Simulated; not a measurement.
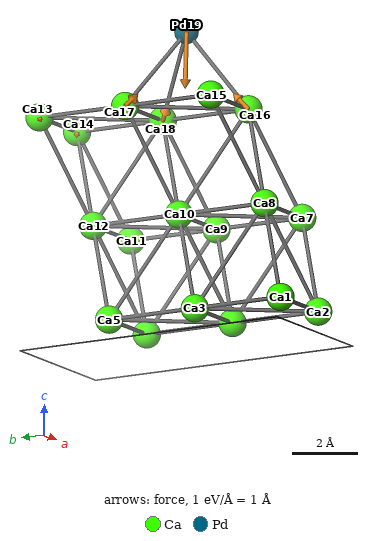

Starting geometry of a slab of composition Ca18Pd with the computed forces as orange arrows. The picture is a ball-and-stick view of the cell of the calculation, outlined in the plane, without the vacuum (origin shifted), seen from a free direction.

It is Pd on Ca(111), set down by a guess. The run was meant to prepare an end point of a later path (adatom hop) calculation, from a guessed geometry; whether the relaxed structure still is that end point isn't judged here. 6 atoms are held fixed.

Level of theory: DFT PBE-D3(BJ), scalar-relativistic, plane waves, PAW. Set-up: plane-wave cutoff 420 eV; k-point mesh 3 × 2 × 1; occupations fermi dirac; smearing width 0.1 eV; no spin polarisation; atoms relaxed in a fixed cell; force threshold 0.03 eV/Å; at most 60 steps.

Question: What follows when this structure is relaxed?

Answer: It isn't relaxed: the largest force vector, on the Pd atom, is 1.81 eV/Å. The final displacements follow the starting forces only in part (cosine between the two patterns 0.60). After 7 accepted moves (8 points after the start) the energy has fallen by 1.336 eV per cell of the calculation. The largest force component goes from 1.8 to 0.03 eV/Å. 1 step only repeated the SCF at the same geometry. The Pd atom moves most: 1.24 Å at 11° to the normal (−c side). By element the largest moves are Pd 1.24 Å, Ca 0.41 Å. The lattice vectors keep their values. Some distances before and after: Ca–Pd 3.485 → 2.739 Å, Ca–Pd 3.227 → 2.740 Å, Ca–Ca 3.946 → 3.773 Å, Ca–Ca 3.946 → 3.805 Å. Bond angles that change, for instance: Ca–Pd–Ca 69.0° → 89.2°, Ca–Pd–Ca 71.9° → 89.7°. Cost: 2.1 min on 4 threads of Intel(R) Xeon(R) Platinum 8259CL CPU @ 2.50GHz (Skylake/Cascade Lake) (shared host), peak memory 3.1 GiB.

Limits of the set-up: the periodic images lie only 7.9 Å apart, so the values are limited by the cell's size.
